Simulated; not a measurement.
Run report: GdIn3, single-point calculation

The run: single-point calculation of GdIn3 (Pm-3m, 8 atoms in the cell). Method and program: DFT, PBE, plane waves, PAW.

The structure was built on a prototype by a generator; it need not be a known phase.

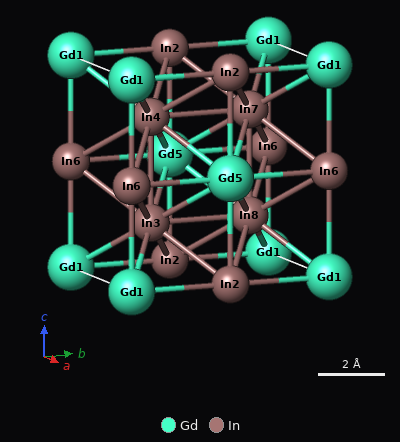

Fig. 1: The structure as given in the input (ball-and-stick view of the reduced cell, seen slightly off an axis; atoms are numbered from 1 in the order of the input). An atom can appear more than once, as a periodic image.

**Input**
```yaml
crystal:
  lattice:
    - [4.6740255348, 0.0, 0.0]
    - [0.0, 4.6740255349, 4.6740255348]
    - [0.0, 1.0e-10, 9.3480510697]
  atoms:
    - { symbol: Gd, position: [0.0, 0.0, 0.0], spin: 7.0 }
    - { symbol: In, position: [0.0, 0.5, 0.0] }
    - { symbol: In, position: [0.5, 0.5, 0.75] }
    - { symbol: In, position: [0.5, 0.0, 0.25] }
    - { symbol: Gd, position: [0.0, 0.0, 0.5], spin: -7.0 }
    - { symbol: In, position: [0.0, 0.5, 0.5] }
    - { symbol: In, position: [0.5, 0.5, 0.25] }
    - { symbol: In, position: [0.5, 0.0, 0.75] }
basis:
  ecutwfc: 420
  ecutrho_ratio: 4
kpoints:
  mp_grid: { grid: [8, 8, 4] }
hamiltonian:
  xc: pbe
scf:
  occupations: { method: gaussian, width: 0.05 }
  max_iter: 2.5
output:
  forces: true
  stress: true
magnetization:
  spin_polarized: true
```

Run on 2 threads of Arm Neoverse V2, 24 GiB of memory available, shared host.

Command:
```bash
dft run input.yaml --threads 2 --pin off --max-ram 2662MiB --backend cpu --events-out ev --progress --plain --runs-dir out
```

**Log**
```
Error: YAML parse error: error: line 24 column 13: invalid u64
  --> <input>:24:13
   |
22 | scf:
23 |   occupations: { method: gaussian, width: 0.05 }
24 |   max_iter: 2.5
   |             ^ invalid u64
25 | output:
26 |   forces: true
   |
```

**What the run reported**

| quantity | value |
| --- | --- |
| outcome | refused by the program |
| space group (tolerance 0.01 Å) | Pm-3m (221) |

**Diagnosis**

A setting was made wrong on purpose: a value of the wrong type. The program refused the input: “YAML parse error: error: line 24 column 13: invalid u64 --> <input>:24:13 | 22 | scf: 23 | occupations: { method: gaussian, width: 0.05 } 24 | max_iter: 2.5 | ^ invalid u64 25 | output: 26 | forces: true |”

Time and hardware: the run behind this (8 atoms in its input) lasted 0.02 s of wall time on 2 threads of Arm Neoverse V2. The machine was shared, so the time is rough. The program was a development build.
